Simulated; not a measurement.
**RaCl4 (slab): density, localisation and related maps**

The calculation's input:

```
crystal:
  lattice:
    - [4.9187440444, 0.0, 0.0]
    - [-2.4593720222, 4.2597572971, 0.0]
    - [0.0, 0.0, 22.8973843381]
  atoms:
    - { symbol: Cl, position: [0.3333333333, 0.6666666667, 0.3275483299] }
    - { symbol: Cl, position: [0.6666666667, 0.3333333333, 0.4394599031] }
    - { symbol: Ra, position: [0.0, 0.0, 0.5] }
    - { symbol: Cl, position: [0.3333333333, 0.6666666667, 0.5605400969] }
    - { symbol: Cl, position: [0.6666666667, 0.3333333333, 0.6724516701] }
basis:
  ecutwfc: 600
  ecutrho_ratio: 5
kpoints:
  mp_grid: { grid: [6, 6, 1] }
hamiltonian:
  xc: pbe
  dispersion: d3bj
scf:
  occupations: { method: gaussian, width: 0.05 }
output:
  forces: true
  eigenvalues: true
  write_density: true
  write_potential: true
  elf: true
  volumetric_format: npy
efield:
  axis: 3
  dipole_correction: true
  ramp_width: 0.04
```

Command:

```sh
dft run input.yaml --threads 2 --pin off --max-ram 4096MiB --backend cpu --events-out ev --progress --plain --runs-dir out
```

Built by placing these elements on a known structure type.

All numbers below come from DFT PBE+D3(BJ), scalar-relativistic, plane waves, PAW.

In a PAW calculation such maps are meaningful between the atoms, not at the nuclei.

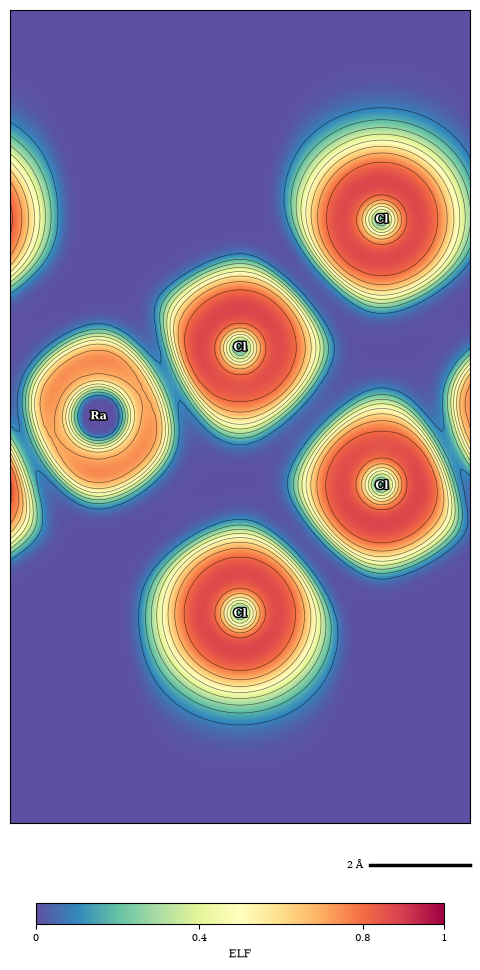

Figure 1. ELF on the (110) plane of the calculation cell, a cut from vacuum to vacuum.

### Interpret the plot.

The plane passes through Cl and Ra nuclei. Ra–Cl (3.16 Å): the ELF is about 0.10 at the midpoint (no shared electron pair shows on this line). The features right at Ra lie inside the PAW spheres, where the map follows smoothed inner orbitals and isn't to be read closely.

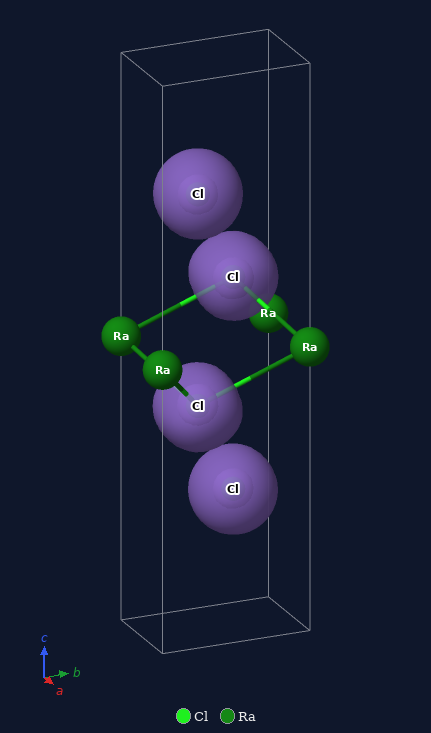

Figure 2. Isosurface of the ELF at 0.8 (purple), seen slightly off an axis. Only the valence region is drawn (cores and ρ < 0.01 e/Å³ removed). Sticks mark near contacts.

### Describe the localisation domains.

The ELF exceeds this value in four regions wrapped around Cl (the valence shell of each), counted in one cell of 5 atoms. Counts are for one cell; the picture repeats the cell along the surface.

### Does the calculation give a band gap?

It is gapless in this calculation (a metal or semimetal).

Timing: the PBE+D3(BJ) single point behind this (5 atoms in its input) took 19 s of wall time on 2 threads of Arm Neoverse V1, with a peak memory of 1.5 GiB. The host was shared, so the time is rough. The program was a development build.
